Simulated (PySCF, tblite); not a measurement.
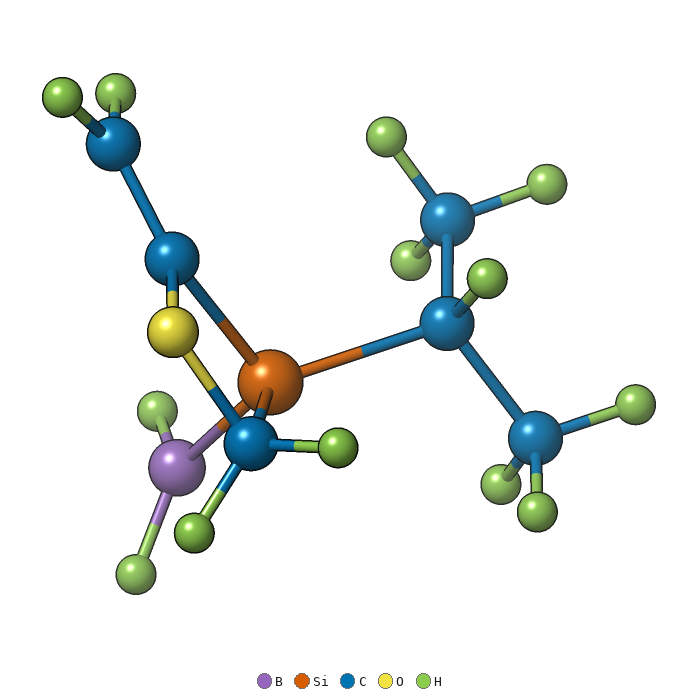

Ball-and-stick drawing of a structure.

The computed structure is the end point of a GFN2-xTB optimisation. A GFN2-xTB frequency run at this geometry shows a minimum.

What does the picture show?

It has 22 atoms: 6 carbon, 13 hydrogen, 1 boron, 1 oxygen and 1 silicon (C6H13BOSi). As SMILES it reads `B[Si@]1(C(C)C)COC1=C`. Independent rings (smallest set): 1 of 4 members. Among its groups: ether, alkene, B–H bond. This geometry has C1 symmetry. Coordination, clear cases only: 1 B trigonal planar; 3 C tetrahedral; 1 O bent; 2 C trigonal planar.

More results for the same structure follow; atom numbers are the same in all pictures, views and colours differ.

Geometry

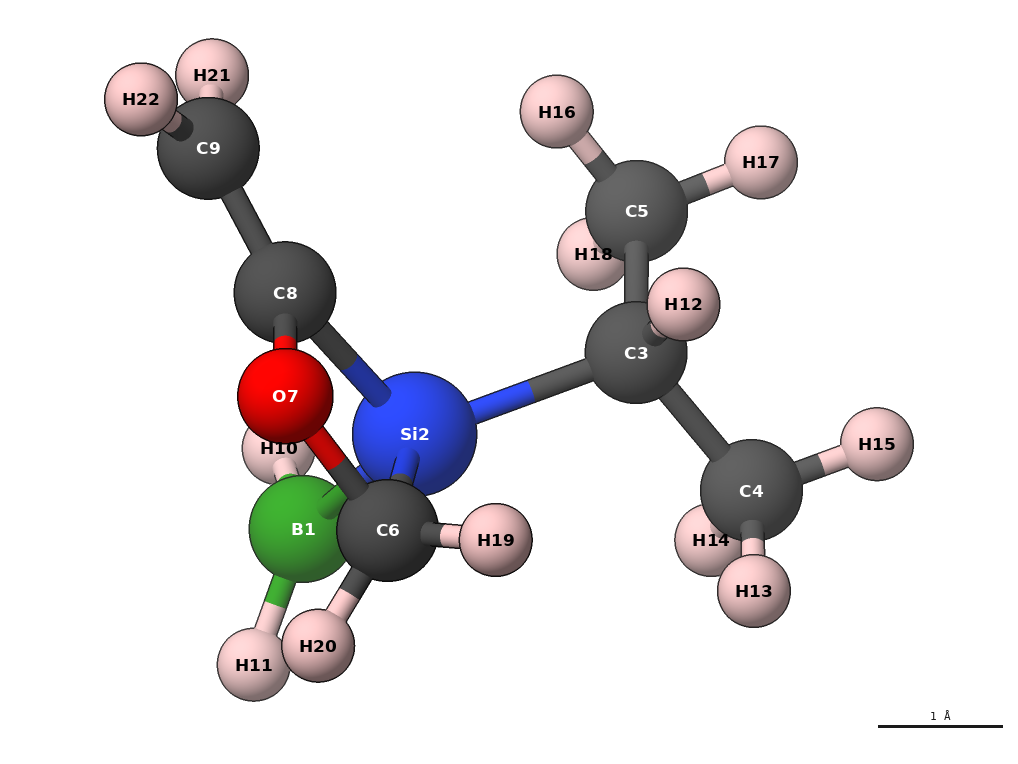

The atoms are numbered. A GFN2-xTB frequency run at this geometry shows a minimum.

Which atoms are bonded, and how long are the bonds? Leave out bonds to hydrogen.

| bond | length (Å) | order |
| --- | --- | --- |
| B1–Si2 | 1.947 | single |
| Si2–C3 | 1.929 | single |
| Si2–C6 | 1.949 | single |
| Si2–C8 | 1.920 | single |
| C3–C4 | 1.528 | single |
| C3–C5 | 1.526 | single |
| C6–O7 | 1.437 | single |
| O7–C8 | 1.373 | single |
| C8–C9 | 1.325 | double |

Quadrupole coupling

A GFN2-xTB frequency run at this geometry shows a minimum. Electric field gradients from the ground-state density, PBE0/pcSseg-1 (PySCF 2.14.0), non-relativistic apart from any core potentials.

Give the largest field-gradient component, the quadrupole coupling constant and the asymmetry for 11B at B1 (Q = 40.59 mb), 17O at O7 (Q = −25.6 mb), 2H at H10 (Q = 2.86 mb), 2H at H11 (Q = 2.86 mb), 2H at H12 (Q = 2.86 mb), 2H at H13 (Q = 2.86 mb).

| atom | V_zz (a.u.) | e²qQ/h (MHz) | η |
| --- | --- | --- | --- |
| B1 | 0.666 | 6.35 | 0.04 |
| O7 | 1.721 | −10.35 | 0.89 |
| H10 | 0.242 | 0.163 | 0.16 |
| H11 | 0.244 | 0.164 | 0.16 |
| H12 | 0.300 | 0.202 | 0.02 |
| H13 | 0.315 | 0.212 | 0.02 |

Electronic properties

A GFN2-xTB frequency run at this geometry shows a minimum. Level of theory: PBE0/pcSseg-1, gas phase (PySCF 2.14.0).

Question: Estimate the LUMO energy (Kohn–Sham orbital).

Answer: −2.80 eV.

Question: What is the HOMO energy (Kohn–Sham orbital)?

Answer: −6.31 eV.

Question: Estimate the dipole moment.

Answer: 2.79 D.

Charges

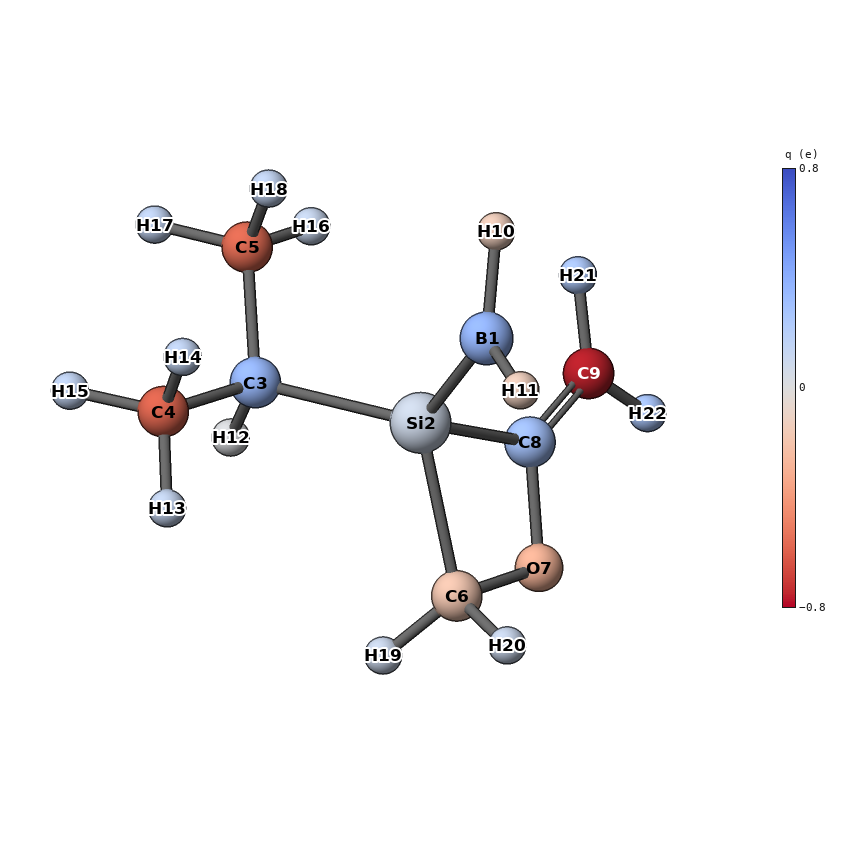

Atoms are coloured by their ESP-fitted charges. A GFN2-xTB frequency run at this geometry shows a minimum. Level of theory: PBE0/pcSseg-1, gas phase (PySCF 2.14.0).

Question: Which atom carries the highest charge (most positive or least negative)?

Answer: B1 (0.35 e).

Question: And the lowest?

Answer: C9 (−0.75 e).

Give the ESP-fitted charges atom by atom.

```json
{"atom": "B1", "value (e)": "0.35"}
{"atom": "Si2", "value (e)": "0.08"}
{"atom": "C3", "value (e)": "0.34"}
{"atom": "C4", "value (e)": "−0.57"}
{"atom": "C5", "value (e)": "−0.55"}
{"atom": "C6", "value (e)": "−0.18"}
{"atom": "O7", "value (e)": "−0.27"}
{"atom": "C8", "value (e)": "0.29"}
{"atom": "C9", "value (e)": "−0.75"}
{"atom": "H10", "value (e)": "−0.13"}
{"atom": "H11", "value (e)": "−0.13"}
{"atom": "H12", "value (e)": "0.01"}
{"atom": "H13", "value (e)": "0.13"}
{"atom": "H14", "value (e)": "0.15"}
{"atom": "H15", "value (e)": "0.15"}
{"atom": "H16", "value (e)": "0.12"}
{"atom": "H17", "value (e)": "0.14"}
{"atom": "H18", "value (e)": "0.14"}
{"atom": "H19", "value (e)": "0.10"}
{"atom": "H20", "value (e)": "0.10"}
{"atom": "H21", "value (e)": "0.24"}
{"atom": "H22", "value (e)": "0.26"}
```

The geometry is semi-empirical. Around B, Si such bond lengths and angles can be off by a tenth of an ångström or more and by several degrees, and values that hang on the shape move with them.

Wall time with 22 atoms in the input: PBE0/pcSseg-1 NMR shielding in PySCF, 3.9 min, on one thread of Intel Xeon at 2.5 GHz. The hosts were shared, so the times are rough.
